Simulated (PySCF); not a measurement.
**As2: single-point calculation**

System: As2, SMILES [As]#[As].
Method: RKS wB97M-V/def2-TZVPP (PySCF 2.14.0).

The geometry comes from this level: PBE0-D4/def2-TZVPP.

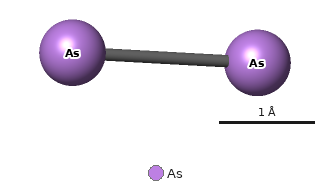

Figure 1. The structure (ball-and-stick view, seen at a tilt). Bond lengths as drawn: As–As 2.09 Å.

Results in brief:

| quantity | value |
| --- | --- |
| outcome | converged |
| total energy | −121676.0171 eV |
| hardware | 2 threads of Intel Xeon @ 2.50GHz (Skylake/Cascade Lake), 32 GiB of memory available, shared host |
| wall time | 23 s (CPU time 44 s) |
| peak memory | 1.2 GiB |

The input:
```python
import json, numpy as np
from pyscf import gto, scf, dft, mp, cc, lib
mol = gto.M(atom="""
As    -0.000000     0.000000     0.002602
As     0.000000    -0.000000     2.091588
""", basis='def2-TZVPP', charge=0, spin=0, verbose=3, max_memory=4000)
def mean_field(mol):
    mf = dft.RKS(mol, xc='wb97m_v')
    mf.grids.level = 4
    mf.nlcgrids.level = 1
    mf.conv_tol = 1e-10; mf.chkfile = None; mf.max_cycle = 100
    return mf
last = {}
def solved(mol):
    mf = mean_field(mol); mf.kernel(last.get('dm'))
    if not mf.converged: mf = mf.newton().run(mf.mo_coeff, mf.mo_occ).undo_soscf()
    assert mf.converged
    last['dm'] = mf.make_rdm1()
    return mf
out = {}
def energy(mol, gradient=False):
    mf = out['mf'] = solved(mol)
    e = mf.e_tot
    out.update(e=e, ref=mf.e_tot)
    if not gradient: return e
    return e, mf.nuc_grad_method().kernel()
print('Total energy: %.8f Eh' % energy(mol))
mf = out.pop('mf')
out['dipole'] = mf.dip_moment(unit='Debye').tolist()
out['x'] = mol.atom_coords(unit='angstrom').tolist()
json.dump(out, open('result.json', 'w'))
```

Run as:
```bash
OMP_NUM_THREADS=2 python input.py
```

The program's output:
```
converged SCF energy = -4471.5111552867
Total energy: -4471.51115529 Eh
Dipole moment(X, Y, Z, Debye): -0.00000, -0.00000,  0.00000
```
